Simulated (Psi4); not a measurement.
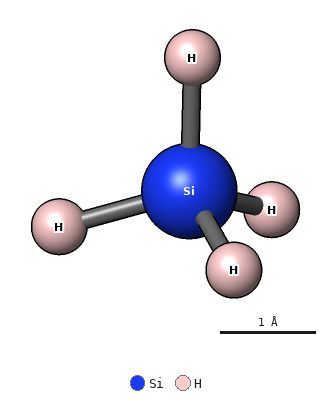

Fig. 1: The structure as given in the input (ball-and-stick view, seen at a tilt).

## SiH4: property calculation

- system: SiH4, SMILES [H][Si]([H])([H])[H]
- method: FCI/3-21G, RHF (Psi4 1.11)

The geometry comes from this level: GFN2-xTB.

The input (job.inp)
```
memory 1.6 GB

molecule {
  Si
  H 1 1.460962
  H 1 1.460884 2 109.48843
  H 1 1.460984 3 109.46807 2 120.00879
  H 1 1.460734 3 109.46208 4 119.97952
  symmetry c1
}

set scf_type pk
set freeze_core true
set opdm true

energy_value, wavefunction = energy("fci/3-21G", return_wfn=True)
oeprop(wavefunction, "ESP_AT_NUCLEI", "WIBERG_LOWDIN_INDICES", title="FCI")
```

Hardware: 1 thread of Intel Xeon @ 2.50GHz (Skylake/Cascade Lake), 176 GiB of memory available, shared host.

Command:
```bash
psi4 -n 1 job.inp job.out
```

Output
```
Psi4 1.11 release

   => Loading Basis Set <=

    Name: 3-21G
    Role: ORBITAL
    Keyword: BASIS

         ---------------------------------------------------------
                                   SCF
                              RHF Reference
                        1 Threads,   1525 MiB Core
         ---------------------------------------------------------

  ==> Geometry <==

    Molecular point group: c1
    Full point group: C1

    Geometry (in Angstrom), charge = 0, multiplicity = 1:

       Center              X                  Y                   Z               Mass
    ------------   -----------------  -----------------  -----------------  -----------------
         SI           0.000006136980     0.000009330690     0.000014326015    27.976926534650
         H            0.000006136980     0.000009330690     1.460976326015     1.007825032230
         H            0.000006136980     1.377197648716    -0.487360681704     1.007825032230
         H           -1.192799818744    -0.688845488844    -0.486983864791     1.007825032230
         H            1.192617184012    -0.688620507768    -0.487029465487     1.007825032230

  Running in c1 symmetry.

  Rotational constants: A =      2.93948  B =      2.93904  C =      2.93863 [cm^-1]
  Rotational constants: A =  88123.47734  B =  88110.26235  C =  88097.78334 [MHz]
  Nuclear repulsion =   21.615743529002931

  Charge       = 0
  Multiplicity = 1
  Electrons    = 18
  Nalpha       = 9
  Nbeta        = 9

  ==> Algorithm <==

  SCF Algorithm Type is PK.
  DIIS enabled.
  MOM disabled.
  Fractional occupation disabled.
  Guess Type is SAD.
  Energy threshold   = 1.00e-08
  Density threshold  = 1.00e-08
  Integral threshold = 1.00e-12

  ==> Primary Basis <==

  Basis Set: 3-21G
    Blend: 3-21G
    Number of shells: 15
    Number of basis functions: 21
    Number of Cartesian functions: 21
    Spherical Harmonics?: false
    Max angular momentum: 1

  ==> Integral Setup <==

  Using in-core PK algorithm.
   Calculation information:
      Number of atoms:                   5
      Number of AO shells:              15
      Number of primitives:             27
      Number of atomic orbitals:        21
      Number of basis functions:        21

      Integral cutoff                 1.00e-12
      Number of threads:                 1

  Performing in-core PK
  Using 53592 doubles for integral storage.
  We computed 7260 shell quartets total.
  Whereas there are 7260 unique shell quartets.

  ==> DiskJK: Disk-Based J/K Matrices <==

    J tasked:                  Yes
    K tasked:                  Yes
    wK tasked:                  No
    Memory [MiB]:             1144
    Schwarz Cutoff:          1E-12

  Minimum eigenvalue in the overlap matrix is 2.7761495474E-02.
  Reciprocal condition number of the overlap matrix is 7.9167348814E-03.
    Using symmetric orthogonalization.

  ==> Pre-Iterations <==

  SCF Guess: Superposition of Atomic Densities via on-the-fly atomic UHF (no occupation information).

   -------------------------
    Irrep   Nso     Nmo
   -------------------------
     A         21      21
   -------------------------
    Total      21      21
   -------------------------

  ==> Iterations <==

                        Total Energy        Delta E     RMS |[F,P]|

   @RHF iter SAD:  -289.17909406427123   -2.89179e+02   0.00000e+00
   @RHF iter   1:  -289.67541233927761   -4.96318e-01   4.18148e-03 ADIIS/DIIS
   @RHF iter   2:  -289.68508501236465   -9.67267e-03   1.04571e-03 ADIIS/DIIS
   @RHF iter   3:  -289.68592614054711   -8.41128e-04   2.72058e-04 ADIIS/DIIS
   @RHF iter   4:  -289.68599223143985   -6.60909e-05   3.62741e-05 DIIS
   @RHF iter   5:  -289.68599302400020   -7.92560e-07   1.67429e-06 DIIS
   @RHF iter   6:  -289.68599302546846   -1.46827e-09   1.48771e-07 DIIS
   @RHF iter   7:  -289.68599302547989   -1.14255e-11   6.35343e-09 DIIS
  Energy and wave function converged.

  ==> Post-Iterations <==

    Orbital Energies [Eh]
    ---------------------

    Doubly Occupied:

       1A    -68.281732     2A     -6.099698     3A     -4.195170
       4A     -4.195169     5A     -4.195168     6A     -0.749505
       7A     -0.487308     8A     -0.487289     9A     -0.487257

    Virtual:

      10A      0.186565    11A      0.186574    12A      0.186613
      13A      0.323572    14A      0.448680    15A      0.486618
      16A      0.486626    17A      0.486630    18A      1.332573
      19A      1.353941    20A      1.353969    21A      1.353987

    Final Occupation by Irrep:
              A
    DOCC [     9 ]
    NA   [     9 ]
    NB   [     9 ]

  @RHF Final Energy:  -289.68599302547989

   => Energetics <=

    Nuclear Repulsion Energy =             21.6157435290029305
    One-Electron Energy =                -444.2468806207956504
    Two-Electron Energy =                 132.9451440663127926
    Total Energy =                       -289.6859930254798883

Computation Completed

Properties will be evaluated at   0.000000,   0.000000,   0.000000 [a0]

Properties computed using the SCF density matrix

 Multipole Moments:

 ------------------------------------------------------------------------------------
     Multipole            Electronic (a.u.)      Nuclear  (a.u.)        Total (a.u.)
 ------------------------------------------------------------------------------------

 L = 1.  Multiply by 2.5417464519 to convert [e a0] to [Debye]
 Dipole X            :          0.0002898           -0.0001596            0.0001303
 Dipole Y            :          0.0003922           -0.0002426            0.0001496
 Dipole Z            :          0.0005938           -0.0003725            0.0002213
 Magnitude           :                                                    0.0002972

 ------------------------------------------------------------------------------------

	total time  =          0 seconds =       0.00 minutes
 MINTS: Wrapper to libmints.

   Calculation information:
      Number of threads:                 1
      Number of atoms:                   5
      Number of AO shells:              15
      Number of SO shells:              15
      Number of primitives:             27
      Number of atomic orbitals:        21
      Number of basis functions:        21

      Number of irreps:                  1
      Integral cutoff                 1.00e-12
      Number of functions per irrep: [  21 ]

 OEINTS: Overlap, kinetic, potential, dipole, and quadrupole integrals
         stored in file 35.

      Computing two-electron integrals...done
      Computed 19800 non-zero two-electron integrals.
        Stored in file 33.

         ---------------------------------------------------------
                          Configuration Interaction
                            (a 'D E T C I' module)

         ---------------------------------------------------------

   ==> Parameters <==

    EX LEVEL       =        8      H0 BLOCKSIZE  =     1000
    VAL EX LEVEL   =        0      H0 GUESS SIZE =     1000
    H0COUPLINGSIZE =        0      H0 COUPLING   =       NO
    MAXITER        =       24      NUM PRINT     =       20
    NUM ROOTS      =        1      ICORE         =        1
    PRINT LVL      =        1      FCI           =      YES
    R CONV         = 1.00e-04      MIXED         =      YES
    E CONV         = 1.00e-06      MIXED4        =      YES
    R4S            =       NO      REPL OTF      =       NO
    DIAG METHOD    =      SEM      FOLLOW ROOT   =        0
    PRECONDITIONER = DAVIDSON      UPDATE        = DAVIDSON
    S              =   0.0000      Ms0           =      YES
    GUESS VECTOR   =  H0BLOCK      OPENTYPE      =     NONE
    COLLAPSE SIZE  =        1      HD AVG        = EVANGELISTI
    MAX NUM VECS   =       25      REF SYM       =     AUTO
    IOPEN        =       NO

    EX ALLOW       =  1  1  1  1  1  1  1  1
    STATE AVERAGE  =  0(1.00)

   ==> CI Orbital and Space information <==

   ------------------------------------
               Space    Total     A
   ------------------------------------
                 Nso       21    21
                 Nmo       21    21
               Ndocc        9     9
               Nsocc        0     0
   ------------------------------------
              CI Spaces
   ------------------------------------
        Dropped DOCC        5     5
              Active       16    16
        Dropped UOCC        0     0
   ------------------------------------

   ==> Setting up CI strings <==

    There are 1820 alpha and 1820 beta strings
    The CI space requires 3312400 (3.31E+06) determinants and 1 blocks

   ==> Transforming CI integrals <==

	Presorting SO-basis two-electron integrals.
	Sorting File: SO Ints (nn|nn) nbuckets = 1
	Constructing frozen core operators
	Starting first half-transformation.
	Sorting half-transformed integrals.
	First half integral transformation complete.
	Starting second half-transformation.
	Two-electron integral transformation complete.

   ==> Starting CI iterations <==

    H0 Block Eigenvalue = -289.71302117

    Simultaneous Expansion Method (Block Davidson Method)
    Using 1 initial trial vectors

     Iter   Root       Total Energy       Delta E      C RMS

   @CI  0:     0   -289.713021169560   -1.3160E+01   3.5074E-01
   @CI  1:     0   -289.769516051246   -5.6495E-02   8.6946E-02
   @CI  2:     0   -289.772132906526   -2.6169E-03   2.1966E-02
   @CI  3:     0   -289.772293669106   -1.6076E-04   6.2833E-03
   @CI  4:     0   -289.772308408637   -1.4740E-05   2.0561E-03
   @CI  5:     0   -289.772309939038   -1.5304E-06   6.4184E-04
   @CI  6:     0   -289.772310071682   -1.3264E-07   1.9547E-04
   @CI  7:     0   -289.772310084052   -1.2369E-08   5.8710E-05 c

   ==> Energetics <==

    SCF energy =         -289.685993025479888
    Total CI energy =    -289.772310084051583

   ==> FCI root 0 information <==

    FCI Root 0 energy =  -289.772310084051583

   The 20 most important determinants:

    *   1   -0.969749  (    0,    0)  6AX 7AX 8AX 9AX
    *   2    0.050021  (    1,    1)  6AX 7AX 8AX 10AX
    *   3    0.042382  (    6,    6)  6AX 7AX 9AX 11AX
    *   4    0.040925  (   17,   17)  6AX 8AX 9AX 12AX
    *   5    0.031438  (   36,   36)  6AX 7AX 9AX 13AX
    *   6    0.031435  (   35,   35)  6AX 7AX 8AX 13AX
    *   7    0.031425  (   37,   37)  6AX 8AX 9AX 13AX
    *   8    0.027462  (  128,  128)  6AX 8AX 9AX 15AX
    *   9    0.026255  (   38,   38)  7AX 8AX 9AX 13AX
    *  10    0.025434  (  210,  210)  6AX 7AX 8AX 16AX
    *  11    0.024340  (  331,  331)  6AX 7AX 9AX 17AX
    *  12    0.022079  (    1,   35)  6AX 7AX 8AX 10AA 13AB
    *  13    0.022079  (   35,    1)  6AX 7AX 8AX 10AB 13AA
    *  14   -0.022067  (   38,  128)  6AB 7AA 8AX 9AX 13AA 15AB
    *  15   -0.022067  (  128,   38)  6AA 7AB 8AX 9AX 13AB 15AA
    *  16    0.021348  (    7,    7)  6AX 8AX 9AX 11AX
    *  17   -0.021081  (    7,   16)  6AX 7AB 8AA 9AX 11AA 12AB
    *  18   -0.021081  (   16,    7)  6AX 7AA 8AB 9AX 11AB 12AA
    *  19   -0.020913  (   38,  210)  6AB 7AX 8AX 9AA 13AA 16AB
    *  20   -0.020913  (  210,   38)  6AA 7AX 8AX 9AB 13AB 16AA

		 "A good bug is a dead bug"

			 - Starship Troopers

		 "I didn't write FORTRAN.  That's the problem."

Properties will be evaluated at   0.000000,   0.000000,   0.000000 [a0]

Properties computed using the FCI density matrix

 Electrostatic potentials at the nuclear coordinates:
 ---------------------------------------------
   Center     Electrostatic Potential (a.u.)
 ---------------------------------------------
    1 SI           -49.034317081994
    2  H            -1.091124089050
    3  H            -1.091144029082
    4  H            -1.091157206544
    5  H            -1.091168000196
 ---------------------------------------------

  Wiberg Bond Indices using Orthogonal Lowdin Orbitals:

  Irrep: 1 Size: 5 x 5

                 1                   2                   3                   4                   5

    1     0.00000000000000     0.93809902759027     0.93810773238140     0.93809798047581     0.93812393523848
    2     0.93809902759027     0.00000000000000     0.00437356123516     0.00437384340142     0.00437341554534
    3     0.93810773238140     0.00437356123516     0.00000000000000     0.00437282984421     0.00437361038861
    4     0.93809798047581     0.00437384340142     0.00437282984421     0.00000000000000     0.00437221958848
    5     0.93812393523848     0.00437341554534     0.00437361038861     0.00437221958848     0.00000000000000

  Atomic Valences:

 #  #
 Irrep: 1
      1:    3.752428675685957
      2:    0.951219847772191
      3:    0.951227733849390
      4:    0.951216873309917
      5:    0.951243180760919

    Psi4 run time: 0:00:53.01
```

Summary

| quantity | value |
| --- | --- |
| outcome | converged |
| total energy | −289.772310 hartree |
| SCF energy | −289.685993 hartree |
| correlation energy | −0.086317 hartree |
| basis functions | 21 |
| wall time | 55 s |
| peak memory | 0.27 GiB |
